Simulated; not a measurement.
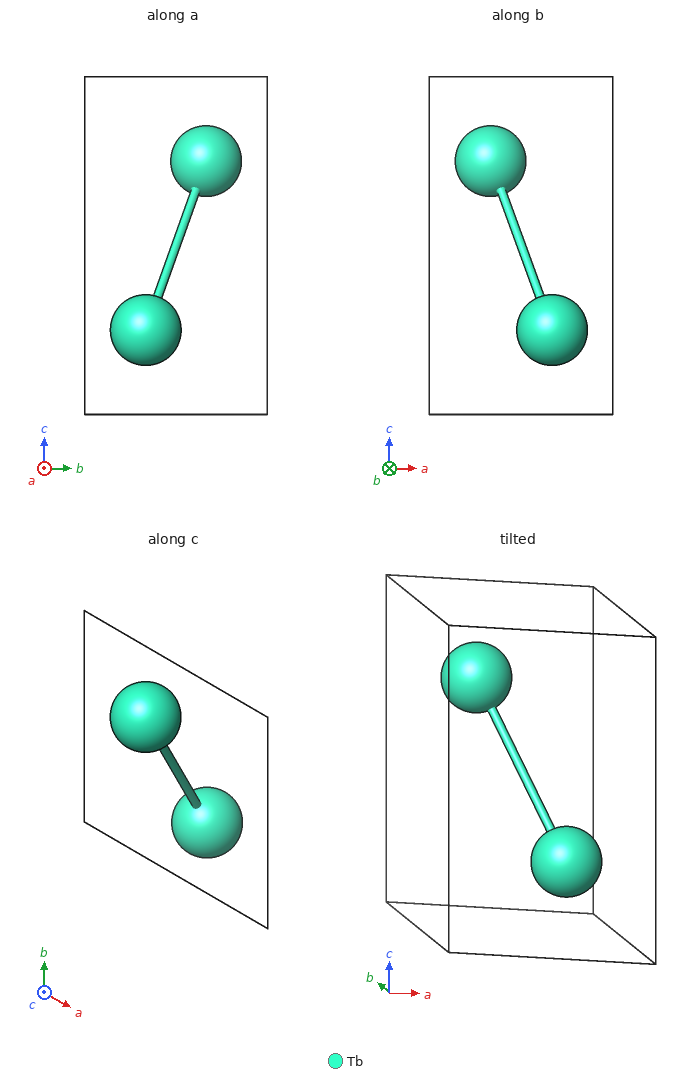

Crystal structure, ball-and-stick style, seen along the a axis, along the b axis, along the c axis and slightly off an axis. The parallelepiped is the unit cell.

Lattice parameters: a = 3.6272 Å, b = 3.6063 Å, c = 5.7663 Å, α = 90.000°, β = 90.000°, γ = 120.192°.

**Set out the cell and atoms as a CIF in P1 with every atom of the cell, with free fractional coordinates to two decimals.**

```cif
data_structure
_symmetry_space_group_name_H-M 'P 1'
_symmetry_Int_Tables_number 1
_cell_length_a 3.6272
_cell_length_b 3.6063
_cell_length_c 5.7663
_cell_angle_alpha 90.000
_cell_angle_beta 90.000
_cell_angle_gamma 120.192
_cell_volume 65.19
loop_
_atom_site_label
_atom_site_type_symbol
_atom_site_fract_x
_atom_site_fract_y
_atom_site_fract_z
_atom_site_occupancy
Tb1 Tb 0.33 0.67 0.75 1
Tb2 Tb 0.67 0.33 0.25 1
```

Provenance: the standard structure of this element. It was relaxed at fixed volume with DFT PBE+U, scalar-relativistic, plane waves, PAW.

Cost: the PBE+U fixed-volume relaxation behind this (2 atoms in its input) took 11 s of wall time on 4 threads (processor not recorded). The program was a development build.
